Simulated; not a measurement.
# The potential across 1T-TiSSe bilayer

1T-TiSSe bilayer between vacuum on both sides (PBE-D4, 18 × 18 k-points in the plane). The curve is the electrostatic potential energy of an electron, averaged over planes parallel to the surface; zero is the Fermi level.

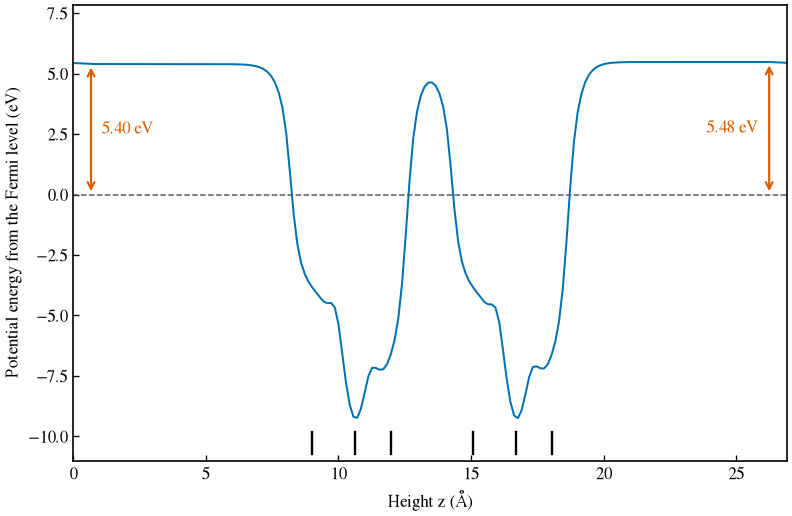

Away from the layers the potential is flat, and its height above the Fermi level is the work function: 5.48 eV on the upper face and 5.40 eV on the lower one. The difference of 0.08 eV is the step that the slab's dipole makes between its two sides. The ticks at the foot mark the six atomic layers, 9.1 Å from the first to the last. Near the atoms the curve depends on how their cores are smoothed; only its flat parts count here. Whether such a sheet can be made isn't tested here.

Unless a measurement is named, the values are calculated.

Measured cost: 27 s on 4 threads of Intel Xeon Platinum 8488C (Sapphire Rapids), shared host (SCF, bands and DOS, PBE-D4, TiSeS, 6 atoms, k-mesh 18×18×1, cutoff 420 eV).
